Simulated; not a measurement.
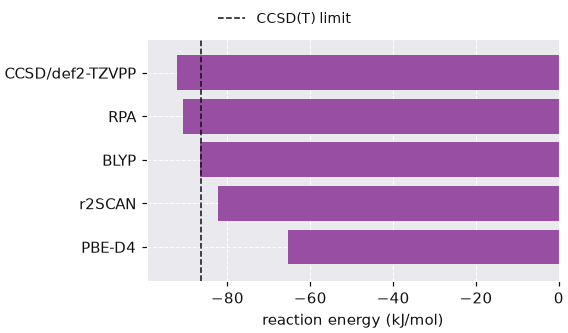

Electronic reaction energy of B₂SiH₆ (B[SiH2]B) + H₂O (O) → BSiH₅O (B[SiH2]O) + BH₃ (B) (SMILES in brackets) at several levels (functionals in def2-TZVPP unless a basis is named), isolated molecules at PBE0-D4 triple-zeta geometries, minima by their frequencies, no zero-point or thermal terms. The line is frozen-core CCSD(T) at the basis limit (MP2 extrapolated from triple and quadruple zeta, plus CCSD(T) less MP2 in a smaller set). RPA holds a correlation term that converges slowly with the basis, so part of the distance to the limit is basis error. No dispersion term is added to BLYP and r2SCAN. The distance of CCSD/def2-TZVPP to the limit includes basis error.

Which level comes closest to the line (CCSD(T) limit), and which misses most?

Closest BLYP (−86.6 kJ/mol), against −86.4 kJ/mol; farthest PBE-D4 (−65.3 kJ/mol).

What range do the values span, the line included?

From −92.1 kJ/mol (CCSD/def2-TZVPP) to −65.3 kJ/mol (PBE-D4).
